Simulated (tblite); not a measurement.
# Geometry relaxation of GeH₂Br₂

GeH₂Br₂ (13769-36-3), SMILES [Br][GeH2][Br], computed with GFN2-xTB geometry optimisation, gas phase (tblite 0.8.0).

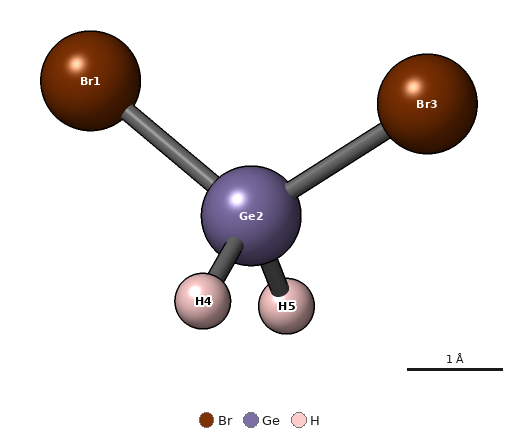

**Figure 1.** The starting structure (ball-and-stick view, seen at a tilt; atoms are numbered from 1 in the order of the input). Sticks mark near contacts. Bond lengths as drawn: Br–Ge 2.29 to 2.34 Å and Ge–H 1.54 to 1.55 Å.

**Input file**
```
{"job": {"kind": "relax", "xc": "GFN2-xTB", "basis": "xTB"}, "charge": 0, "multiplicity": 1}
Br    -1.868200     1.180500    -0.050900
Ge    -0.009300    -0.151400    -0.034700
Br     1.946700     1.125400    -0.056400
H     -0.013000    -0.970000     1.285900
H     -0.039000    -1.178700    -1.178200
```

The first line tells a small driver script what to run in tblite; the rest is the geometry in Å.

Launch command:
```bash
OMP_NUM_THREADS=1 python <driver script> task.json out
```

**The program's output**
```
step      E/eV     max force
  0    -304.99036    0.627
  1    -305.00344    0.531
  2    -305.02956    0.356
  3    -305.03324    0.241
  4    -305.04081    0.172
  5    -305.04185    0.150
  6    -305.04549    0.101
  7    -305.04595    0.077
  8    -305.04630    0.031
  9    -305.04635    0.022
 10    -305.04639    0.026
 11    -305.04644    0.037
 12    -305.04652    0.039
 13    -305.04658    0.024
 14    -305.04660    0.007
```

**Trajectory as extended XYZ (Å, eV, eV/Å), 15 frames, from step=0 to step=14**
```
5
Properties=species:S:1:pos:R:3:forces:R:3 step=0 energy=-304.99036
Br   -1.8682    1.1805   -0.0509    0.1440  -0.0690  -0.0590
Ge   -0.0093   -0.1514   -0.0347    0.3660  -0.2550   0.3640
Br    1.9467    1.1254   -0.0564   -0.5340  -0.3230  -0.0630
H    -0.0130   -0.9700    1.2859    0.0030   0.3140  -0.2230
H    -0.0390   -1.1787   -1.1782    0.0210   0.3320  -0.0180
5
Properties=species:S:1:pos:R:3:forces:R:3 step=1 energy=-305.00344
Br   -1.8662    1.1795   -0.0518    0.1750  -0.0930  -0.0530
Ge   -0.0040   -0.1551   -0.0295    0.2380  -0.2020   0.2580
Br    1.9391    1.1208   -0.0573   -0.4500  -0.2750  -0.0580
H    -0.0129   -0.9655    1.2827    0.0090   0.2520  -0.1360
H    -0.0387   -1.1739   -1.1785    0.0280   0.3180  -0.0110
5
Properties=species:S:1:pos:R:3:forces:R:3 step=2 energy=-305.02956
Br   -1.8526    1.1723   -0.0560    0.2290  -0.1440  -0.0280
Ge    0.0153   -0.1712   -0.0087   -0.2830   0.0040  -0.2160
Br    1.9033    1.0989   -0.0619   -0.0160  -0.0180  -0.0440
H    -0.0123   -0.9454    1.2716    0.0210  -0.0560   0.2980
H    -0.0366   -1.1489   -1.1794    0.0480   0.2140  -0.0100
5
Properties=species:S:1:pos:R:3:forces:R:3 step=3 energy=-305.03324
Br   -1.8495    1.1704   -0.0564    0.1770  -0.1090  -0.0300
Ge    0.0123   -0.1716   -0.0110   -0.2110  -0.0220  -0.1150
Br    1.9024    1.0983   -0.0625   -0.0270  -0.0240  -0.0450
H    -0.0120   -0.9457    1.2751    0.0180  -0.0250   0.2320
H    -0.0359   -1.1457   -1.1796    0.0420   0.1810  -0.0410
5
Properties=species:S:1:pos:R:3:forces:R:3 step=4 energy=-305.04081
Br   -1.8331    1.1607   -0.0598   -0.0500   0.0390  -0.0330
Ge    0.0029   -0.1777   -0.0137   -0.0060  -0.0740   0.1550
Br    1.8903    1.0903   -0.0671    0.0300   0.0110  -0.0430
H    -0.0106   -0.9419    1.2887    0.0060   0.0080   0.0850
H    -0.0323   -1.1257   -1.1825    0.0200   0.0150  -0.1630
5
Properties=species:S:1:pos:R:3:forces:R:3 step=5 energy=-305.04185
Br   -1.8315    1.1599   -0.0607   -0.0670   0.0480  -0.0310
Ge    0.0019   -0.1797   -0.0117    0.0130  -0.0680   0.1330
Br    1.8888    1.0892   -0.0683    0.0330   0.0110  -0.0400
H    -0.0103   -0.9411    1.2915    0.0040  -0.0010   0.0840
H    -0.0316   -1.1226   -1.1852    0.0170   0.0100  -0.1480
5
Properties=species:S:1:pos:R:3:forces:R:3 step=6 energy=-305.04549
Br   -1.8277    1.1586   -0.0661   -0.0890   0.0470  -0.0120
Ge   -0.0027   -0.1909    0.0007    0.0780  -0.0140  -0.0410
Br    1.8841    1.0852   -0.0753    0.0110  -0.0100  -0.0160
H    -0.0090   -0.9386    1.3089   -0.0060  -0.0440   0.0770
H    -0.0274   -1.1085   -1.2025    0.0050   0.0210  -0.0090
5
Properties=species:S:1:pos:R:3:forces:R:3 step=7 energy=-305.04595
Br   -1.8291    1.1595   -0.0670   -0.0620   0.0260  -0.0080
Ge   -0.0025   -0.1925    0.0020    0.0630   0.0020  -0.0450
Br    1.8846    1.0850   -0.0766    0.0020  -0.0170  -0.0120
H    -0.0089   -0.9393    1.3128   -0.0060  -0.0360   0.0520
H    -0.0268   -1.1069   -1.2057    0.0040   0.0250   0.0140
5
Properties=species:S:1:pos:R:3:forces:R:3 step=8 energy=-305.04630
Br   -1.8319    1.1608   -0.0679   -0.0170  -0.0070  -0.0050
Ge   -0.0011   -0.1937    0.0022    0.0160   0.0170  -0.0120
Br    1.8853    1.0847   -0.0778    0.0010  -0.0180  -0.0100
H    -0.0090   -0.9408    1.3171   -0.0050  -0.0140   0.0060
H    -0.0262   -1.1053   -1.2079    0.0050   0.0220   0.0210
5
Properties=species:S:1:pos:R:3:forces:R:3 step=9 energy=-305.04635
Br   -1.8325    1.1609   -0.0680   -0.0080  -0.0120  -0.0040
Ge   -0.0005   -0.1935    0.0019    0.0000   0.0150   0.0060
Br    1.8854    1.0843   -0.0781    0.0080  -0.0130  -0.0100
H    -0.0091   -0.9412    1.3176   -0.0040  -0.0070  -0.0050
H    -0.0260   -1.1048   -1.2077    0.0050   0.0160   0.0140
5
Properties=species:S:1:pos:R:3:forces:R:3 step=10 energy=-305.04639
Br   -1.8330    1.1606   -0.0683   -0.0040  -0.0130  -0.0040
Ge    0.0000   -0.1930    0.0018   -0.0120   0.0110   0.0200
Br    1.8854    1.0837   -0.0785    0.0150  -0.0060  -0.0100
H    -0.0093   -0.9416    1.3178   -0.0030  -0.0020  -0.0120
H    -0.0258   -1.1039   -1.2072    0.0050   0.0110   0.0060
5
Properties=species:S:1:pos:R:3:forces:R:3 step=11 energy=-305.04644
Br   -1.8339    1.1600   -0.0687   -0.0020  -0.0120  -0.0030
Ge    0.0003   -0.1922    0.0021   -0.0210   0.0050   0.0300
Br    1.8859    1.0827   -0.0793    0.0220   0.0000  -0.0080
H    -0.0096   -0.9422    1.3179   -0.0020   0.0030  -0.0160
H    -0.0255   -1.1025   -1.2064    0.0040   0.0040  -0.0020
5
Properties=species:S:1:pos:R:3:forces:R:3 step=12 energy=-305.04652
Br   -1.8355    1.1588   -0.0694    0.0000  -0.0080  -0.0010
Ge    0.0003   -0.1908    0.0033   -0.0240  -0.0050   0.0300
Br    1.8872    1.0811   -0.0809    0.0230   0.0070  -0.0050
H    -0.0101   -0.9432    1.3179   -0.0010   0.0080  -0.0160
H    -0.0247   -1.1002   -1.2052    0.0030  -0.0020  -0.0080
5
Properties=species:S:1:pos:R:3:forces:R:3 step=13 energy=-305.04658
Br   -1.8370    1.1576   -0.0701   -0.0010  -0.0040   0.0020
Ge   -0.0001   -0.1897    0.0048   -0.0150  -0.0090   0.0160
Br    1.8889    1.0800   -0.0823    0.0160   0.0060  -0.0010
H    -0.0106   -0.9441    1.3177   -0.0010   0.0090  -0.0100
H    -0.0240   -1.0982   -1.2045    0.0010  -0.0030  -0.0070
5
Properties=species:S:1:pos:R:3:forces:R:3 step=14 energy=-305.04660
Br   -1.8375    1.1573   -0.0702   -0.0020  -0.0020   0.0020
Ge   -0.0005   -0.1894    0.0056   -0.0030  -0.0060   0.0020
Br    1.8898    1.0798   -0.0828    0.0060   0.0020   0.0010
H    -0.0108   -0.9442    1.3176   -0.0010   0.0060  -0.0020
H    -0.0238   -1.0977   -1.2045    0.0000  -0.0010  -0.0030
```

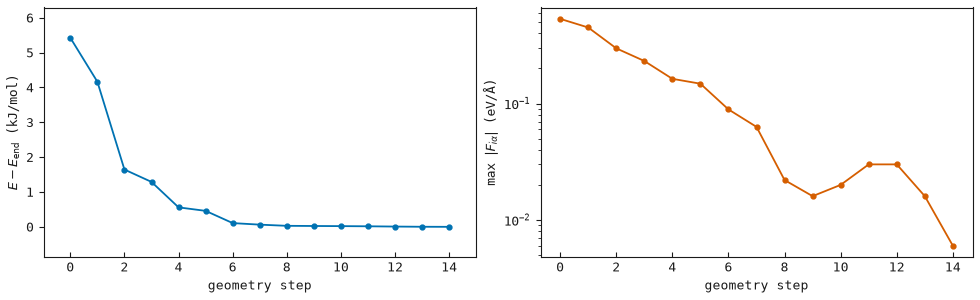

**Figure 2.** Progress of the relaxation, step by step (steps are counted from 0).

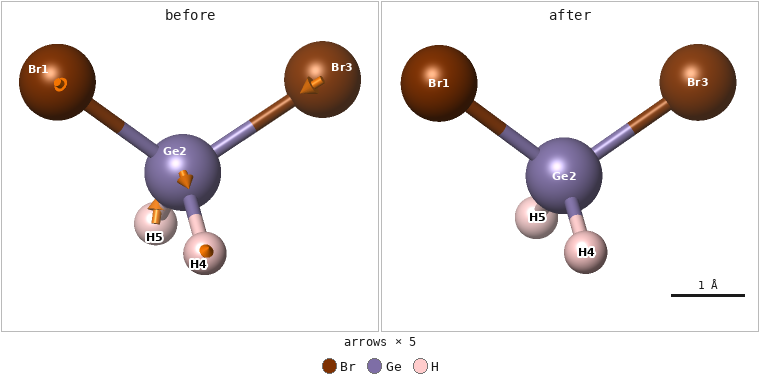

**Figure 3.** Before (left) and after (right) the relaxation, at one scale (ball-and-stick view, seen at a tilt). The orange arrows give the displacements, magnified 5 times. The atom that moves furthest after the best rigid fit is H5 (0.087 Å). Largest moves by element: H 0.087 Å, Br 0.077 Å, Ge 0.056 Å. Distances before and after: Ge2–Br3 2.336 → 2.279 Å, Ge2–H4 1.554 → 1.514 Å, Ge2–H5 1.537 → 1.513 Å, Br1–Ge2 2.287 → 2.279 Å. Among the angles that change: H4–Ge2–H5 106.3° → 113.2°, Br1–Ge2–H5 111.6° → 108.4°. After 14 geometry steps the energy has fallen by 5.43 kJ/mol. Largest force component: 0.53 eV/Å at the start, 0.006 eV/Å at the end. (Atoms are counted from 1 in the order of the input.)

**Summary**

- outcome: converged
- total energy: −305.0466 eV
- hardware: 1 CPU thread, shared host
- peak memory: 0.19 GiB

Time and hardware: the GFN2-xTB geometry optimisation behind this (5 atoms in its input) needed 0.08 s (wall time) on one thread of Intel Xeon Platinum 8259CL. The machine was shared, so the time is rough.
